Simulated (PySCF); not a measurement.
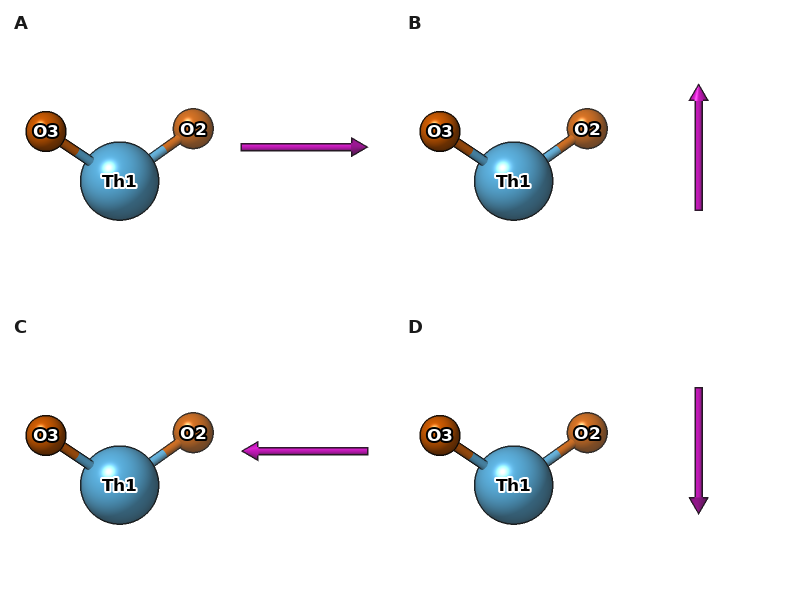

The same molecule four times, each with an arrow. Charge 0, singlet. Computed geometry: PBE0/RSC97/def2-SVP with core potentials optimisation. Method: RKS-based PBE0, Th Stuttgart RSC 1997 with ECP60, O def2-SVP; scalar-relativistic core potentials; density fitting (PySCF 2.14.0).

Question: Which arrow points along the dipole moment, from the negative to the positive end?

Answer: D. The dipole moment is 6.79 D; it points from the side of O2, O3 to the side of Th1 (the outermost atoms at the two ends).

The search tried a few shapes and spins; others may lie lower.

The PySCF run behind this (3 atoms in its input) needed 28 s on 4 threads (processor not recorded).
